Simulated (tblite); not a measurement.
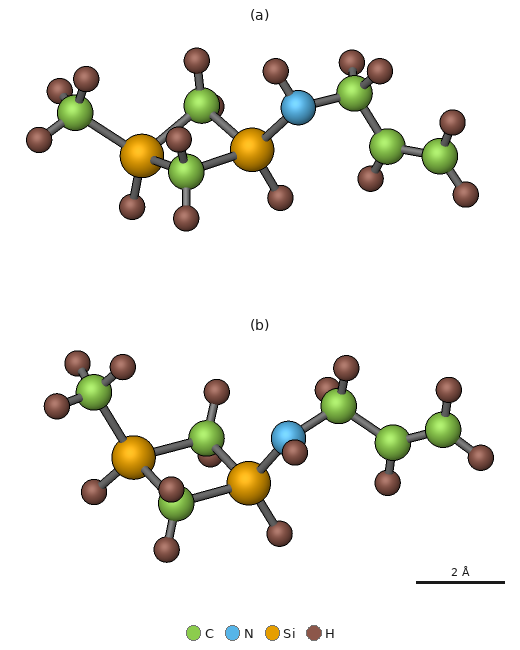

The structure of C₆H₁₅NSi₂ before (top) and after (bottom) a relaxation, at one scale.

Style: ball-and-stick. Shown at a tilt.

Theory: GFN2-xTB geometry optimisation, gas phase in tblite. 

What changed between the two?

Answer. Over 215 geometry steps the energy falls by 21.8 kcal/mol. An H atom moves most after the best rigid fit: 1.75 Å. Largest moves by element: H 1.75 Å, C 0.88 Å, Si 0.55 Å, N 0.54 Å. Among the contacts that change: N–Si 1.785 → 1.722 Å, C–Si 1.860 → 1.915 Å, C–C 1.360 → 1.320 Å, C–H 1.122 → 1.086 Å. Among the angles between lasting bonds that change: C–C–H 122.2° → 114.2°, H–C–H 114.5° → 106.9°, H–C–H 123.8° → 116.2°. Among other motions, torsion angles change about C–Si by about 30°, C–Si by about 25°, C–Si by about 25°.

The GFN2-xTB geometry optimisation behind this (24 atoms in its input) took 4.3 s (wall time) on one thread of Arm Neoverse N1, with a peak memory of 0.19 GiB. The host was shared with other jobs.
